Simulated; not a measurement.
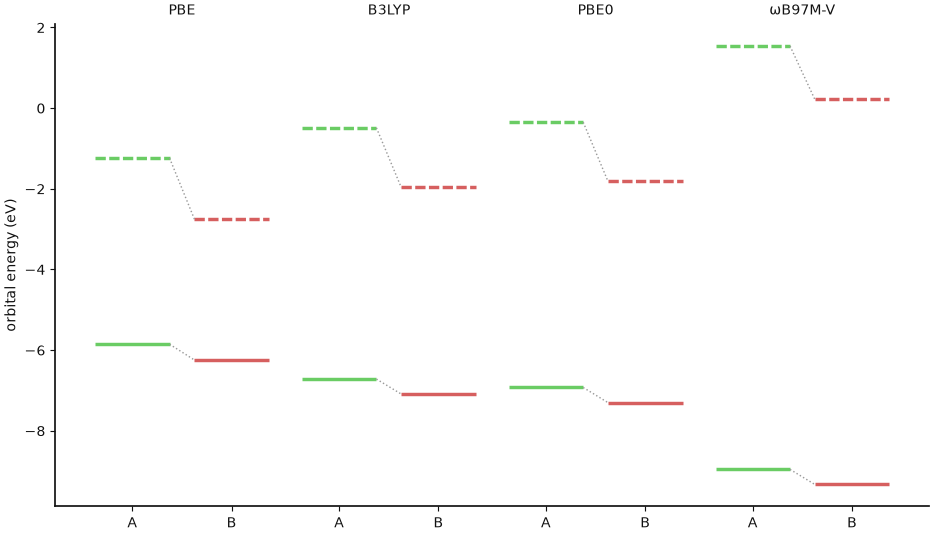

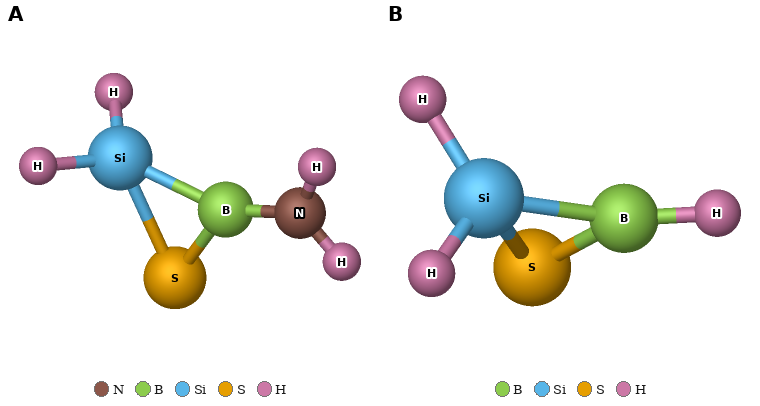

One change: A, BSiNH₄S (SMILES NB1[SiH2]S1), becomes B, BSiH₃S (SMILES B1[SiH2]S1). NH₂ on B is replaced by H. HOMO (solid) and LUMO (dashed) computed in def2-TZVPP at PBE0-D4/def2-TZVP geometries, both minima by their frequencies, gas phase. Empty levels above zero depend strongly on the basis.

What does the change do to HOMO and LUMO?

PBE: the HOMO falls by 0.39 eV, the LUMO falls by 1.51 eV, and the separation goes from 4.61 to 3.49 eV. B3LYP: the HOMO falls by 0.37 eV, the LUMO falls by 1.48 eV, and the separation goes from 6.23 to 5.12 eV. PBE0: the HOMO falls by 0.38 eV, the LUMO falls by 1.47 eV, and the separation goes from 6.58 to 5.49 eV. ωB97M-V: the HOMO falls by 0.37 eV, the LUMO falls by 1.33 eV, and the separation goes from 10.50 to 9.55 eV.

Do the functionals agree on the effect?

They agree on the direction for both levels; the HOMO shift lies between −0.39 and −0.37 eV and the LUMO shift between −1.51 and −1.33 eV, while the separations themselves differ by up to 6.1 eV between functionals.
